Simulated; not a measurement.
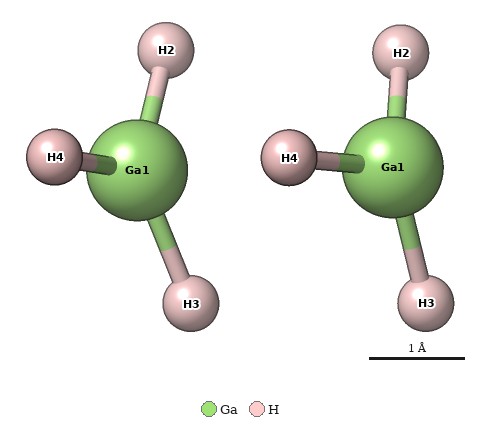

Two geometries of GaH$_{3}$, drawn at one scale. One is the start of a relaxation, the other its converged end. The picture is a ball-and-stick view, seen from a free direction.

Level of theory: RKS PBE0-D4/def2-TZVP. Set-up: force threshold 0.005 eV/Å; at most 200 steps.

> Which one is relaxed?

The left one is the relaxed one. The largest move after the best rigid fit is that of Ga1, 0.21 Å. Largest moves by element: Ga 0.21 Å, H 0.07 Å. Among the contacts that change: Ga1–H2 1.594 → 1.568 Å, Ga1–H4 1.580 → 1.568 Å. Bond angles that change, for instance: H2–Ga1–H3 115.5° → 120.0°, H2–Ga1–H4 117.2° → 120.0°. Over 4 geometry steps the energy falls by 20.8 kJ/mol. Largest force component: 1.5 eV/Å at the start, 0.00011 eV/Å at the end.

Time and hardware: a run of the PBE0-D4/def2-TZVP relaxation behind this (4 atoms in its input) took 1.8 s on 4 threads of Arm Neoverse V1. The host was shared, and the program was a development build.
